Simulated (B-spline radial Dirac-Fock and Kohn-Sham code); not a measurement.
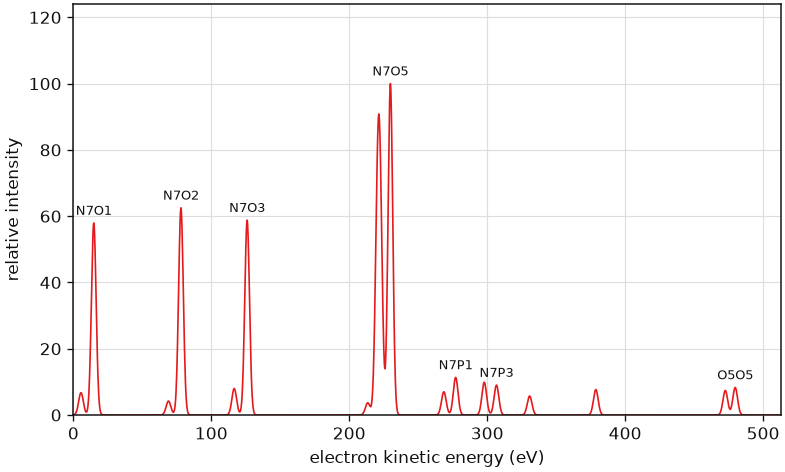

Auger and Coster–Kronig groups that fill an N5 (4d5/2) hole, broadened by 4.0 eV full width. Kinetic energies count from the vacuum level; very weak lines are left out. It refers to Th²⁺ ([Rn] 5f1 6d1), inside a Watson sphere of charge −2 and radius 3 Å that stands in for a crystal. Level of theory: independent-particle Coulomb rates on relativistic LDA orbitals, configuration-average energies from Dirac–Fock; calculated with a B-spline radial code. Widths ruled by Coster–Kronig decay come out up to twice the measured ones in this model.

How wide is the N5 level from this decay?

The non-radiative width is 6.50 eV.

Which group is strongest?

N5-N7O5 at 229.8 eV, 20 % of the non-radiative width.
